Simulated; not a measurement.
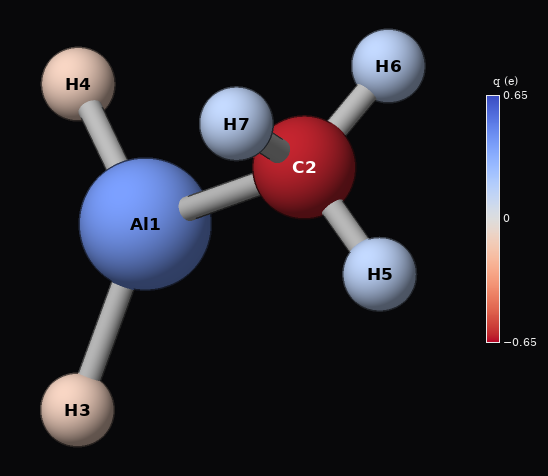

Atoms are coloured by their Mulliken charges. The geometry was computed by an optimisation with PBE0-D4/def2-TZVP. Method: RKS PBE0-D4/def2-TZVP.

Give the Mulliken charges atom by atom.

```csv
atom,value (e)
Al1,0.40
C2,−0.61
H3,−0.11
H4,−0.11
H5,0.15
H6,0.14
H7,0.14
```

Mulliken values depend strongly on the basis set and can even reverse the polarity of a bond.

Timing: the PBE0-D4/def2-TZVP vibrational analysis behind this (7 atoms in its input) took 15 s of wall time on 4 threads of Arm Neoverse V2. The host was shared with other jobs. The program was a development build.
